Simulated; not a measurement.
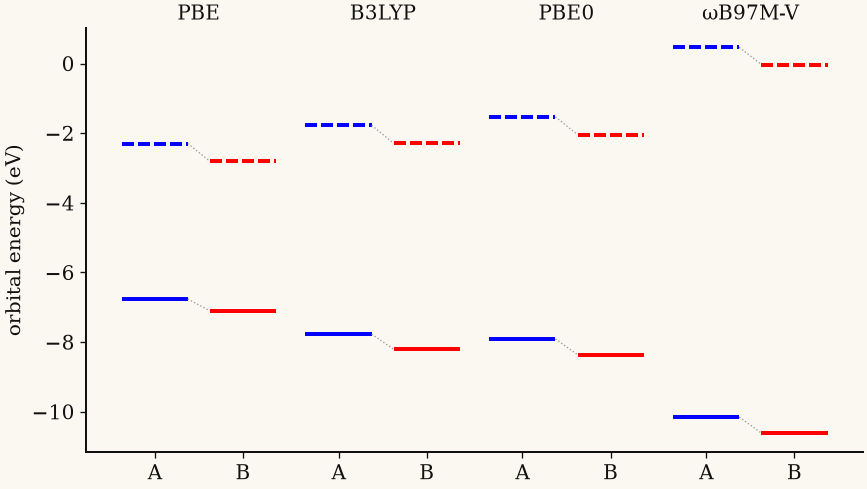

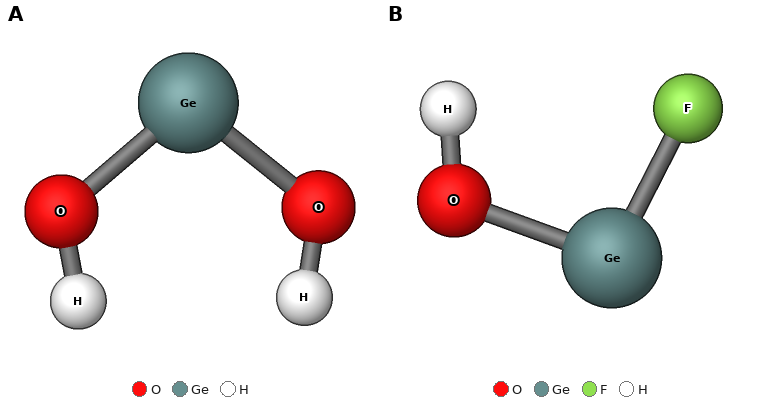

One change: A, GeH₂O₂ (SMILES [OH][Ge][OH]), becomes B, GeHOF (SMILES [OH][Ge][F]). OH on Ge is replaced by F. HOMO (solid) and LUMO (dashed) computed in def2-TZVPP at PBE0-D4/def2-TZVP geometries, both minima by their frequencies, gas phase. Empty levels above zero depend strongly on the basis.

**What does the change do to HOMO and LUMO?**

PBE: the HOMO falls by 0.34 eV, the LUMO falls by 0.51 eV, and the separation goes from 4.47 to 4.30 eV. B3LYP: the HOMO falls by 0.44 eV, the LUMO falls by 0.52 eV, and the separation goes from 6.00 to 5.91 eV. PBE0: the HOMO falls by 0.45 eV, the LUMO falls by 0.51 eV, and the separation goes from 6.38 to 6.32 eV. ωB97M-V: the HOMO falls by 0.46 eV, the LUMO falls by 0.50 eV, and the separation goes from 10.62 to 10.58 eV.

**Do the functionals agree on the effect?**

They agree on the direction for both levels; the HOMO shift lies between −0.46 and −0.34 eV and the LUMO shift between −0.52 and −0.50 eV, while the separations themselves differ by up to 6.3 eV between functionals.
